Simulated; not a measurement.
# CH7GaN2O (SMILES N[CH2][Ga]([NH2])[OH]): what the fields show

The calculation's input:

```
crystal:
  periodic: [false, false, false]
  atoms:
    - { symbol: "N", position_ang: [-1.6598, 0.3712, 0.1428] }
    - { symbol: C, position_ang: [-0.7434, -0.0756, 1.0973] }
    - { symbol: Ga, position_ang: [1.2537, 0.0796, -0.0453] }
    - { symbol: "N", position_ang: [1.3416, -1.3312, -1.0299] }
    - { symbol: O, position_ang: [1.7252, 1.2714, 0.348] }
    - { symbol: H, position_ang: [-1.408, 1.3942, -0.1456] }
    - { symbol: H, position_ang: [-1.589, -0.1754, -0.7201] }
    - { symbol: H, position_ang: [-0.7362, 0.5714, 2.0073] }
    - { symbol: H, position_ang: [-0.9731, -1.106, 1.4122] }
    - { symbol: H, position_ang: [0.8832, -0.7234, -1.7514] }
    - { symbol: H, position_ang: [0.5821, -2.1295, -0.8879] }
    - { symbol: H, position_ang: [1.4007, 1.7982, -0.3934] }
basis:
  gaussian: { orbitals: def2-SVP }
hamiltonian:
  xc: r2scan
relax:
  f_tol: 0.015
  max_steps: 40
output:
  orbitals: {}
```

Command:

```sh
dft run input.yaml --threads 2 --pin off --max-ram 3072MiB --backend cpu --events-out ev --progress --plain --runs-dir out
```

The fields are those of the relaxed geometry.

All numbers below come from an electronic-structure code, RKS r2SCAN/def2-SVP.

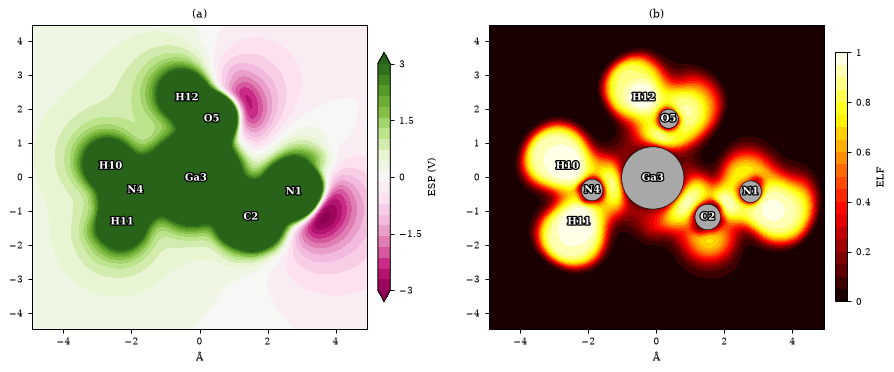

Figure 1. (a) molecular electrostatic potential; (b) ELF on the plane of atoms Ga3, N4 and H10. Grey discs cover the atomic cores in the ELF map.

Question: Read the bonding off the picture.

Answer: Atoms in the plane: N, C, Ga, O and H.
C–N (1.46 Å): the ELF peaks at about 0.95 between the atoms (localised, covalent bonding).
Ga–O (1.80 Å): the ELF peaks at about 0.85 in the valence shell of O, 0.6 Å from its nucleus, and is about 0.20 at the midpoint.
Ga–N (1.82 Å): the ELF peaks at about 0.85 in the valence shell of N, 0.6 Å from its nucleus, and is about 0.30 at the midpoint.
C–Ga (1.98 Å): the ELF peaks at about 0.90 in the valence shell of C, 0.7 Å from its nucleus, and is about 0.60 at the midpoint.
O–H (0.96 Å): the ELF climbs to about 1 towards the hydrogen, as it does in any bond to H: an ordinary covalent bond to hydrogen.
The ELF also peaks beside N1 and O5, away from the bonds: lone-pair regions.
In this plane, outside the dense part of the molecule, the potential is most negative (−3.1 V) near N1.

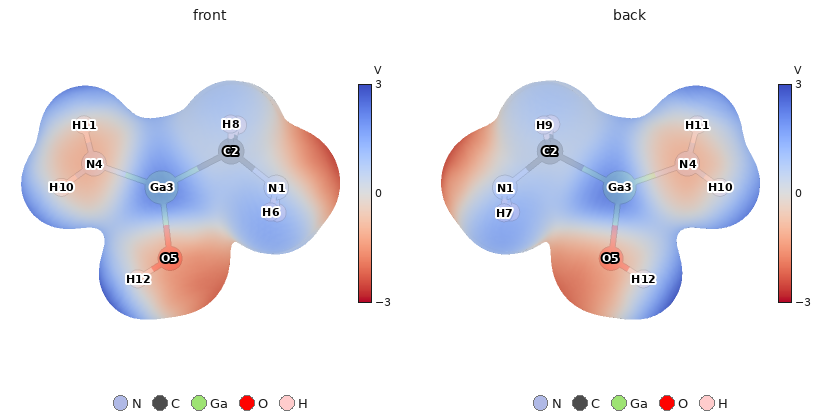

Figure 2. The electrostatic potential painted on the density surface at 0.004 e/bohr³, seen from the front and from behind; red is negative and blue positive.

Question: Describe the electrostatic potential map.

Answer: The most negative region (about −2.3 V, or −53 kcal/mol for a unit charge) lies over N1, the most positive (about +2.5 V, or +58 kcal/mol for a unit charge) over H12. N1 is a likely acceptor of a hydrogen bond.

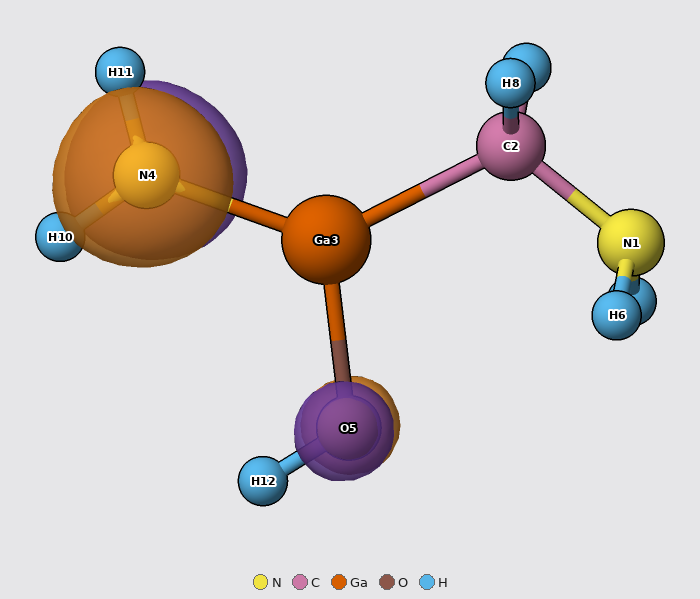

Figure 3. The HOMO−1 at ±0.2 Å⁻³ᐟ² (orange and purple are the two phases), seen across its widest extent.

Question: What is the character of this orbital?

Answer: Its weight (Hirshfeld) is mainly on N4 (about 65 %), O5 (about 10 %) and Ga3 (about 10 %); largely a lone pair of N4. Its energy is −5.85 eV.

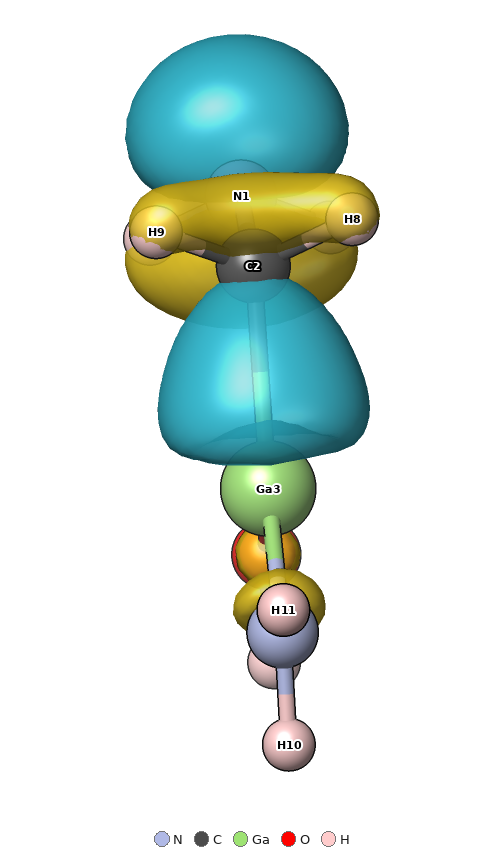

Figure 4. The HOMO at ±0.15 Å⁻³ᐟ² (yellow and cyan are the two phases), seen at an oblique angle.

Question: Describe this orbital and give its energy.

Answer: It lies mainly on N1 (about 55 %), C2 (about 15 %) and Ga3 (about 15 %). Its energy is −4.88 eV.

Cost: the r2SCAN/def2-SVP relaxation behind this (12 atoms in its input) took 3 min (wall time) on 2 threads of Arm Neoverse V1, with a peak memory of 0.2 GiB. The host was shared with other jobs. The program was a development build.
